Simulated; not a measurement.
ClGeH4O (doublet)

```xyz
7

Ge   -0.0097   -0.0327    0.3979
H     0.9062    0.1488    1.7259
Cl    1.6498   -0.0278   -1.0569
H    -0.8305    1.1965    0.0489
H    -0.6460   -1.4027    0.1870
O    -0.5656    0.0939    2.4443
H    -0.3851   -0.7771    2.8383
```

The calculation used an electronic-structure code, UKS r2SCANh-D4/def2-SVP.

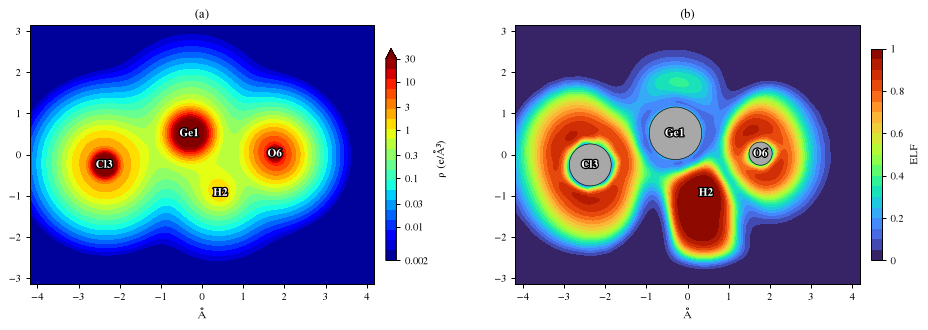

Figure 1. (a) total electron density; (b) electron localisation function on the plane of atoms H2, Ge1 and O6. Grey discs cover the atomic cores in the ELF map.

Q: Interpret the plot.

A: Atoms in the plane: Ge, H, Cl and O. Ge–O (2.12 Å): ρ at the midpoint is about 0.44 e/Å³; the ELF peaks at about 0.85 in the valence shell of O, 0.6 Å from its nucleus, and is about 0.25 at the midpoint. Ge–Cl (2.21 Å): ρ at the midpoint is about 0.65 e/Å³; the ELF peaks at about 0.85 in the valence shell of Cl, 0.8 Å from its nucleus, and is about 0.60 at the midpoint. The ELF also peaks beside Cl3 and O6, away from the bonds: non-bonding electrons, paired or unpaired.

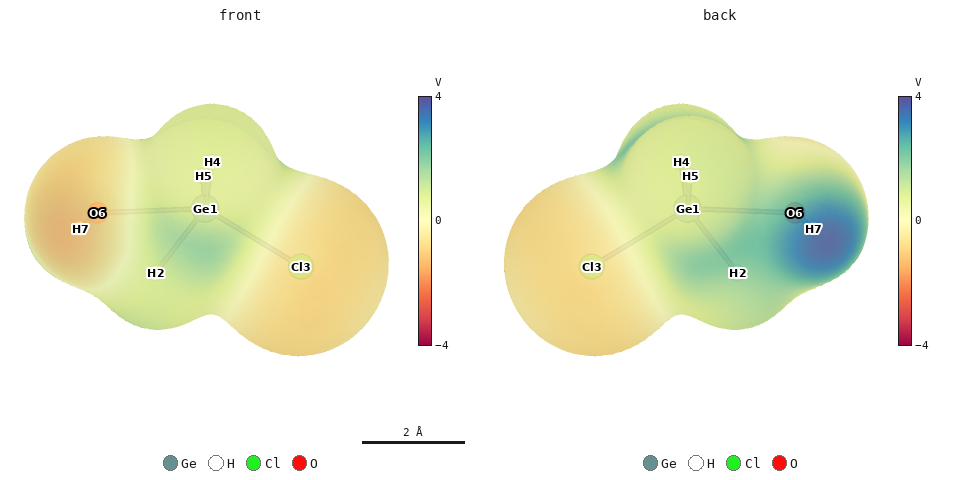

Figure 2. The molecular electrostatic potential painted on the density surface at 0.004 e/bohr³, seen from the front and from behind; red is negative and blue positive.

Q: Describe the electrostatic potential map.

A: The most negative region (about −1.2 V) lies over O6, the most positive (about +3.5 V) over H7. O6 is a likely acceptor of a hydrogen bond.

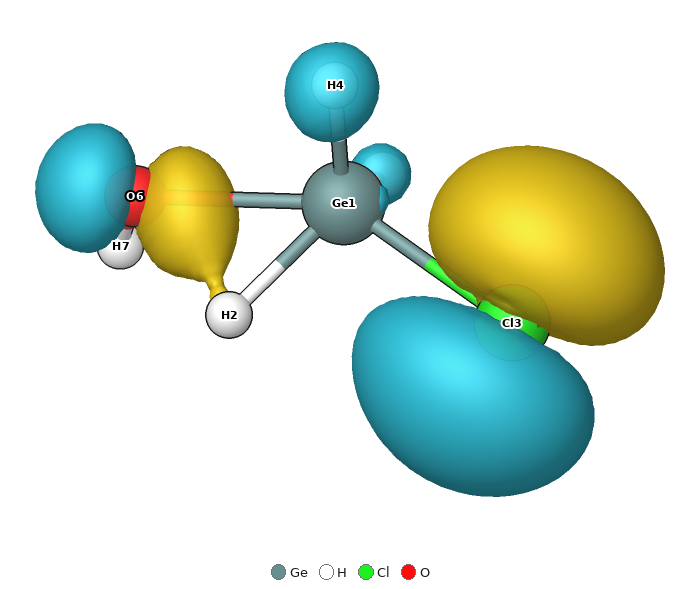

Figure 3. The HOMO−1 (β) at ±0.1 Å⁻³ᐟ² (yellow and cyan are the two phases), seen at a tilt.

Q: Describe this orbital and give its energy.

A: It lies mainly on Cl3 (about 80 %), O6 (about 10 %) and Ge1 (about 5 %); largely a lone pair of Cl3. Its energy is −8.03 eV.

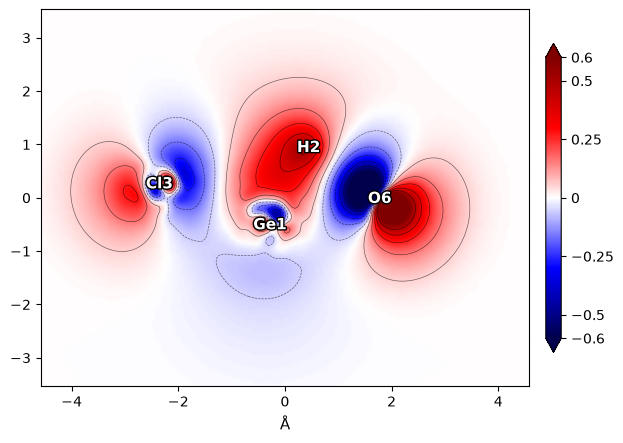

Figure 4. The LUMO (β) on the plane of atoms H2, Ge1 and Cl3 (values in Å⁻³ᐟ²; the overall sign is arbitrary).

Q: What is the character of this orbital?

A: Its weight (Hirshfeld) is mainly on O6 (about 50 %), Ge1 (about 20 %), H2 (about 15 %) and Cl3 (about 10 %). Its energy is −4.03 eV.

The r2SCANh-D4/def2-SVP relaxation behind this (7 atoms in its input) needed 37 s on 4 threads of Arm Neoverse V1, with a peak memory of 0.31 GiB. Launch command: `dft run input.yaml --threads 4 --pin off --max-ram 5120MiB --backend cpu --events-out ev --progress --plain --runs-dir out`. The host was shared, and the program was a development build.
